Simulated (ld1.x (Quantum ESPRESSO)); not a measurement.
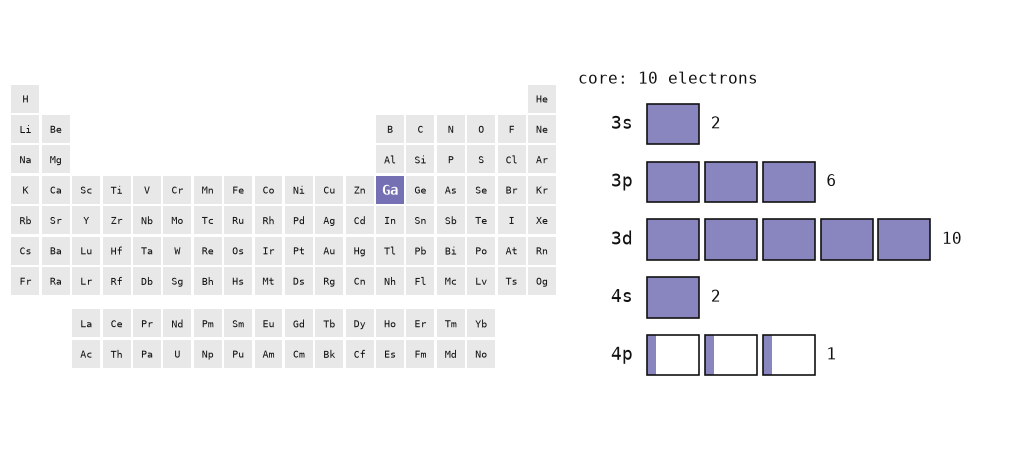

Left, the place of gallium in the periodic table; right, the valence shells of the reference configuration: a box for each of the 2l + 1 orbitals, shaded by the share of the shell that is filled, with the electron count at the right.

Ga: pseudopotential generation (part 1 of 2)

System: gallium (Ga, Z = 31), core [Ne], reference valence 3s2 3p6 3d10 4s2 4p1, valence charge 21.
Method: TM potential, PBE, scalar-relativistic, made with ld1.x (Quantum ESPRESSO) 7.5.

### The input
```
 &input
   title='Ga', zed=31., rel=1, dft='PBE', iswitch=3,
   config='[Ar] 3d10 4s2 4p1',
   nld=3, rlderiv=1.35, eminld=-13.0, emaxld=5.0, deld=0.04
 /
 &inputp
   pseudotype=2, tm=.true., lloc=0,
   nlcc=.false.,
   file_pseudopw='Ga.UPF', file_wfcaegen='ae.wfc', file_wfcncgen='nc.wfc', file_beta='beta', file_chi='chi'
 /
3
3P  2  1   6.00   0.00  0.75  0.75  0.0
3D  3  2  10.00   0.00  1.25  1.25  0.0
3S  1  0   2.00   0.00  0.75  0.75  0.0
 &test
   configts(1)='3s2 3p6 3d10 4s2 4p1'
 /
```

### Input of the test run
```
 &input
   title='Ga', zed=31., rel=1, dft='PBE', iswitch=2,
   config='[Ar] 3d10 4s2 4p1'
 /
 &test
   file_pseudo='Ga.UPF', nconf=8,
   configts(1)='3s2 3p6 3d10 4s2 4p1',
   configts(2)='3s2 3p6 3d10 4s2 4p0',
   configts(3)='3s2 3p6 3d10 4s1 4p0',
   configts(4)='3s2 3p6 3d10 4s0 4p0',
   configts(5)='3s2 3p6 3d10 4s0 4p3',
   configts(6)='3s2 3p6 3d9 4s0 4p0',
   configts(7)='3s2 3p6 3d9 4s2 4p2',
   configts(8)='3s1 3p6 3d10 4s2 4p1'
 /
```

Command:
```bash
ld1.x < Ga.in > Ga.out
```

### Output
```
     Program LD1 v.7.5
     --------------------------- All-electron run ----------------------------

     Ga
     scalar relativistic calculation

     atomic number is 31.00
     dft =PBE   lsd =0 sic =0 latt =0  beta=0.20 tr2=1.0E-14
     Exchange-correlation= PBE
                           (   1   4   3   4   0   0   0)
     mesh =1205 r(mesh) = 101.09016 a.u. xmin = -7.00 dx = 0.01250
     1 Ry =  13.60569312 eV, c = 137.03599908

     n l     nl                  e(Ry)          e(Ha)          e(eV)
     1 0     1S 1( 2.00)      -751.8885      -375.9443    -10229.9645
     2 0     2S 1( 2.00)       -92.7792       -46.3896     -1262.3250
     2 1     2P 1( 6.00)       -80.7630       -40.3815     -1098.8366
     3 0     3S 1( 2.00)       -10.8870        -5.4435      -148.1258
     3 1     3P 1( 6.00)        -7.2660        -3.6330       -98.8592
     3 2     3D 1(10.00)        -1.4078        -0.7039       -19.1544
     4 0     4S 1( 2.00)        -0.6577        -0.3288        -8.9483
     4 1     4P 1( 1.00)        -0.1896        -0.0948        -2.5791

     final scf error:  1.8E-15 reached in  28 iterations

     Etot =   -3887.879138 Ry,   -1943.939569 Ha,  -52897.290452 eV

     Ekin =    3953.977613 Ry,    1976.988806 Ha,   53796.606017 eV
     Encl =   -9369.232565 Ry,   -4684.616282 Ha, -127474.903073 eV
     Eh   =    1678.315257 Ry,     839.157629 Ha,   22834.642352 eV
     Exc  =    -150.939443 Ry,     -75.469722 Ha,   -2053.635748 eV

     normalization and overlap integrals

     s(1S/1S) =  1.000000  <r> =   0.0486  <r2> =    0.0032  r(max) =   0.0319
     s(2S/2S) =  1.000000  <r> =   0.2178  <r2> =    0.0560  r(max) =   0.1833
     s(2P/2P) =  1.000000  <r> =   0.1907  <r2> =    0.0446  r(max) =   0.1464
     s(3S/3S) =  1.000000  <r> =   0.6518  <r2> =    0.4906  r(max) =   0.5647
     s(3P/3P) =  1.000000  <r> =   0.6791  <r2> =    0.5442  r(max) =   0.5647
     s(3D/3D) =  1.000000  <r> =   0.8106  <r2> =    0.8629  r(max) =   0.5305
     s(4S/4S) =  1.000000  <r> =   2.3423  <r2> =    6.3902  r(max) =   1.8984
     s(4P/4P) =  1.000000  <r> =   3.4262  <r2> =   14.2371  r(max) =   2.5307

     ------------------------ End of All-electron run ------------------------

     --------------------- Generating NC pseudopotential ---------------------

      Generating local pot.: lloc=0, matching radius rcloc =   0.7500

      Wfc   3P  rcut= 0.753  Using Troullier-Martins method

      Wfc   3D  rcut= 1.241  Using Troullier-Martins method

     ------------------- End of pseudopotential generation -------------------

     --------------------------- All-electron run ----------------------------

     Ga
     scalar relativistic calculation

     atomic number is 31.00
     dft =PBE   lsd =0 sic =0 latt =0  beta=0.20 tr2=1.0E-14
     Exchange-correlation= PBE
                           (   1   4   3   4   0   0   0)
     mesh =1205 r(mesh) = 101.09016 a.u. xmin = -7.00 dx = 0.01250
     1 Ry =  13.60569312 eV, c = 137.03599908

     n l     nl                  e(Ry)          e(Ha)          e(eV)
     1 0     1S 1( 2.00)      -751.8885      -375.9443    -10229.9645
     2 0     2S 1( 2.00)       -92.7792       -46.3896     -1262.3250
     2 1     2P 1( 6.00)       -80.7630       -40.3815     -1098.8366
     3 0     3S 1( 2.00)       -10.8870        -5.4435      -148.1258
     3 1     3P 1( 6.00)        -7.2660        -3.6330       -98.8592
     3 2     3D 1(10.00)        -1.4078        -0.7039       -19.1544
     4 0     4S 1( 2.00)        -0.6577        -0.3288        -8.9483
     4 1     4P 1( 1.00)        -0.1896        -0.0948        -2.5791

     final scf error:  1.8E-15 reached in  28 iterations

     Etot =   -3887.879138 Ry,   -1943.939569 Ha,  -52897.290452 eV

     Ekin =    3953.977613 Ry,    1976.988806 Ha,   53796.606017 eV
     Encl =   -9369.232565 Ry,   -4684.616282 Ha, -127474.903073 eV
     Eh   =    1678.315257 Ry,     839.157629 Ha,   22834.642352 eV
     Exc  =    -150.939443 Ry,     -75.469722 Ha,   -2053.635748 eV

     normalization and overlap integrals

     s(1S/1S) =  1.000000  <r> =   0.0486  <r2> =    0.0032  r(max) =   0.0319
     s(2S/2S) =  1.000000  <r> =   0.2178  <r2> =    0.0560  r(max) =   0.1833
     s(2P/2P) =  1.000000  <r> =   0.1907  <r2> =    0.0446  r(max) =   0.1464
     s(3S/3S) =  1.000000  <r> =   0.6518  <r2> =    0.4906  r(max) =   0.5647
     s(3P/3P) =  1.000000  <r> =   0.6791  <r2> =    0.5442  r(max) =   0.5647
     s(3D/3D) =  1.000000  <r> =   0.8106  <r2> =    0.8629  r(max) =   0.5305
     s(4S/4S) =  1.000000  <r> =   2.3423  <r2> =    6.3902  r(max) =   1.8984
     s(4P/4P) =  1.000000  <r> =   3.4262  <r2> =   14.2371  r(max) =   2.5307

     ------------------------ End of All-electron run ------------------------

     Computing logarithmic derivative in   1.34620
     Computing logarithmic derivative in   1.34620
     Computing the partial wave expansion
       no projector for channel:   0
     R is outside the sphere for l=    1 j= 0.00
     R is outside the sphere for l=    2 j= 0.00

     ---------------------- Testing the pseudopotential ----------------------

     Ga
     scalar relativistic calculation

     atomic number is 31.00   valence charge is 21.00
     dft =PBE   lsd =0 sic =0 latt =0  beta=0.20 tr2=1.0E-14
     mesh =1205 r(mesh) = 101.09016 xmin = -7.00 dx = 0.01250

     n l     nl             e AE (Ry)        e PS (Ry)    De AE-PS (Ry)
     1 0     3S   1( 2.00)      -10.88704      -10.88729        0.00024
     2 1     3P   1( 6.00)       -7.26602       -7.26625        0.00023
     3 2     3D   1(10.00)       -1.40782       -1.40783        0.00001
     2 0     4S   1( 2.00)       -0.65769       -0.67172        0.01403  !
     3 1     4P   1( 1.00)       -0.18956       -0.19125        0.00169

     eps = 7.2E-15  iter = 26

     Etot =   -3887.879138 Ry,   -1943.939569 Ha,  -52897.290452 eV
     Etotps =  -507.724204 Ry,    -253.862102 Ha,   -6907.939717 eV

     Ekin =     283.732907 Ry,     141.866454 Ha,    3860.382867 eV
     Encl =   -1093.799679 Ry,    -546.899840 Ha,  -14881.902772 eV
     Ehrt =     440.339787 Ry,     220.169893 Ha,    5991.128006 eV
     Ecxc =     -44.804876 Ry,     -22.402438 Ha,    -609.601397 eV
     Epseu=     -93.192343 Ry,     -46.596172 Ha,   -1267.946421 eV

     ---------------------- End of pseudopotential test ----------------------
```

### Output of the test run (extracts)
```
     ---------------------- Testing the pseudopotential ----------------------

     Ga
     scalar relativistic calculation

     atomic number is 31.00   valence charge is 21.00
     dft =PBE   lsd =0 sic =0 latt =0  beta=0.20 tr2=1.0E-14
     mesh =1205 r(mesh) = 101.09016 xmin = -7.00 dx = 0.01250

     n l     nl             e AE (Ry)        e PS (Ry)    De AE-PS (Ry)
     1 0     3S   1( 2.00)      -10.88704      -10.88729        0.00024
     2 1     3P   1( 6.00)       -7.26602       -7.26625        0.00023
     3 2     3D   1(10.00)       -1.40782       -1.40783        0.00001
     2 0     4S   1( 2.00)       -0.65769       -0.67172        0.01403  !
     3 1     4P   1( 1.00)       -0.18956       -0.19125        0.00169

     eps = 7.1E-15  iter = 26

     Etot =   -3887.879138 Ry,   -1943.939569 Ha,  -52897.290452 eV
     Etotps =  -507.724204 Ry,    -253.862102 Ha,   -6907.939717 eV

     Ekin =     283.732907 Ry,     141.866454 Ha,    3860.382867 eV
     Encl =   -1093.799679 Ry,    -546.899840 Ha,  -14881.902772 eV
     Ehrt =     440.339787 Ry,     220.169893 Ha,    5991.128006 eV
     Ecxc =     -44.804876 Ry,     -22.402438 Ha,    -609.601397 eV
     Epseu=     -93.192343 Ry,     -46.596172 Ha,   -1267.946421 eV

     ---------------------- End of pseudopotential test ----------------------

     ---------------------- Testing the pseudopotential ----------------------

     Ga
     scalar relativistic calculation

     atomic number is 31.00   valence charge is 21.00
     dft =PBE   lsd =0 sic =0 latt =0  beta=0.20 tr2=1.0E-14
     mesh =1205 r(mesh) = 101.09016 xmin = -7.00 dx = 0.01250

     n l     nl             e AE (Ry)        e PS (Ry)    De AE-PS (Ry)
     1 0     3S   1( 2.00)      -11.49565      -11.49891        0.00326
     2 1     3P   1( 6.00)       -7.87490       -7.87810        0.00320
     3 2     3D   1(10.00)       -2.01549       -2.01869        0.00320
     2 0     4S   1( 2.00)       -1.20034       -1.21828        0.01794  !
     3 1     4P   1( 0.00)       -0.66647       -0.67047        0.00400

     eps = 6.3E-15  iter = 23

     Etot =   -3887.461073 Ry,   -1943.730537 Ha,  -52891.602393 eV
     Etotps =  -507.303262 Ry,    -253.651631 Ha,   -6902.212504 eV
     dEtot_ae =       0.418065 Ry
     dEtot_ps =       0.420942 Ry,   Delta E=      -0.002878 Ry

     Ekin =     283.414431 Ry,     141.707216 Ha,    3856.049777 eV
     Encl =   -1080.990693 Ry,    -540.495346 Ha,  -14707.627636 eV
     Ehrt =     427.904352 Ry,     213.952176 Ha,    5821.935298 eV
     Ecxc =     -44.446526 Ry,     -22.223263 Ha,    -604.725800 eV
     Epseu=     -93.184826 Ry,     -46.592413 Ha,   -1267.844143 eV

     ---------------------- End of pseudopotential test ----------------------

     ---------------------- Testing the pseudopotential ----------------------

     Ga
     scalar relativistic calculation

     atomic number is 31.00   valence charge is 21.00
     dft =PBE   lsd =0 sic =0 latt =0  beta=0.20 tr2=1.0E-14
     mesh =1205 r(mesh) = 101.09016 xmin = -7.00 dx = 0.01250

     n l     nl             e AE (Ry)        e PS (Ry)    De AE-PS (Ry)
     1 0     3S   1( 2.00)      -12.38148      -12.39421        0.01273  !
     2 1     3P   1( 6.00)       -8.76072       -8.77319        0.01246  !
     3 2     3D   1(10.00)       -2.89274       -2.90564        0.01291  !
     2 0     4S   1( 1.00)       -1.91606       -1.94182        0.02576  !
     3 1     4P   1( 0.00)       -1.30377       -1.31258        0.00882  !

     eps = 3.0E-15  iter = 22

     Etot =   -3885.908206 Ry,   -1942.954103 Ha,  -52870.474558 eV
     Etotps =  -505.728481 Ry,    -252.864240 Ha,   -6880.786512 eV
     dEtot_ae =       1.970932 Ry
     dEtot_ps =       1.995724 Ry,   Delta E=      -0.024792 Ry

     Ekin =     283.849588 Ry,     141.924794 Ha,    3861.970392 eV
     Encl =   -1062.440606 Ry,    -531.220303 Ha,  -14455.240848 eV
     Ehrt =     410.624577 Ry,     205.312288 Ha,    5586.831981 eV
     Ecxc =     -43.909050 Ry,     -21.954525 Ha,    -597.413062 eV
     Epseu=     -93.852990 Ry,     -46.926495 Ha,   -1276.934975 eV

     ---------------------- End of pseudopotential test ----------------------

     ---------------------- Testing the pseudopotential ----------------------

     Ga
     scalar relativistic calculation

     atomic number is 31.00   valence charge is 21.00
     dft =PBE   lsd =0 sic =0 latt =0  beta=0.20 tr2=1.0E-14
     mesh =1205 r(mesh) = 101.09016 xmin = -7.00 dx = 0.01250

     n l     nl             e AE (Ry)        e PS (Ry)    De AE-PS (Ry)
     1 0     3S   1( 2.00)      -13.35950      -13.38405        0.02455  !
     2 1     3P   1( 6.00)       -9.73803       -9.76197        0.02394  !
     3 2     3D   1(10.00)       -3.85756       -3.88238        0.02481  !
     2 0     4S   1( 0.00)       -2.68834       -2.72331        0.03497  !
     3 1     4P   1( 0.00)       -1.99942       -2.01426        0.01484  !

     eps = 9.3E-16  iter = 16

     Etot =   -3883.609747 Ry,   -1941.804873 Ha,  -52839.202424 eV
     Etotps =  -503.399603 Ry,    -251.699802 Ha,   -6849.100521 eV
     dEtot_ae =       4.269391 Ry
     dEtot_ps =       4.324601 Ry,   Delta E=      -0.055210 Ry

     Ekin =     284.286250 Ry,     142.143125 Ha,    3867.911483 eV
     Encl =   -1041.958030 Ry,    -520.979015 Ha,  -14176.561201 eV
     Ehrt =     392.400048 Ry,     196.200024 Ha,    5338.874641 eV
     Ecxc =     -43.366931 Ry,     -21.683465 Ha,    -590.037149 eV
     Epseu=     -94.760942 Ry,     -47.380471 Ha,   -1289.288295 eV

     ---------------------- End of pseudopotential test ----------------------

     ---------------------- Testing the pseudopotential ----------------------

     Ga
     scalar relativistic calculation

     atomic number is 31.00   valence charge is 21.00
     dft =PBE   lsd =0 sic =0 latt =0  beta=0.20 tr2=1.0E-14
     mesh =1205 r(mesh) = 101.09016 xmin = -7.00 dx = 0.01250

     n l     nl             e AE (Ry)        e PS (Ry)    De AE-PS (Ry)
     1 0     3S   1( 2.00)      -11.15834      -11.16813        0.00978  !
     2 1     3P   1( 6.00)       -7.53707       -7.54670        0.00963  !
     3 2     3D   1(10.00)       -1.67078       -1.68040        0.00962  !
     2 0     4S   1( 0.00)       -0.80735       -0.82613        0.01877  !
     3 1     4P   1( 3.00)       -0.29537       -0.29939        0.00402

     eps = 5.3E-15  iter = 26

     Etot =   -3886.896388 Ry,   -1943.448194 Ha,  -52883.919461 eV
     Etotps =  -506.714181 Ry,    -253.357090 Ha,   -6894.197645 eV
     dEtot_ae =       0.982750 Ry
     dEtot_ps =       1.010024 Ry,   Delta E=      -0.027274 Ry

     Ekin =     285.380504 Ry,     142.690252 Ha,    3882.799562 eV
     Encl =   -1088.202315 Ry,    -544.101157 Ha,  -14805.746750 eV
     Ehrt =     434.929059 Ry,     217.464529 Ha,    5917.511306 eV
     Ecxc =     -44.609053 Ry,     -22.304527 Ha,    -606.937087 eV
     Epseu=     -94.212376 Ry,     -47.106188 Ha,   -1281.824675 eV

     ---------------------- End of pseudopotential test ----------------------
```

(Continued in part 2.) Outcome of the run: generated; the pseudo-atom misses its reference levels by up to 0.19 eV (4s, which has no pseudo-wave of its own).

The run behind this took 1.7 s on one thread (processor not recorded).
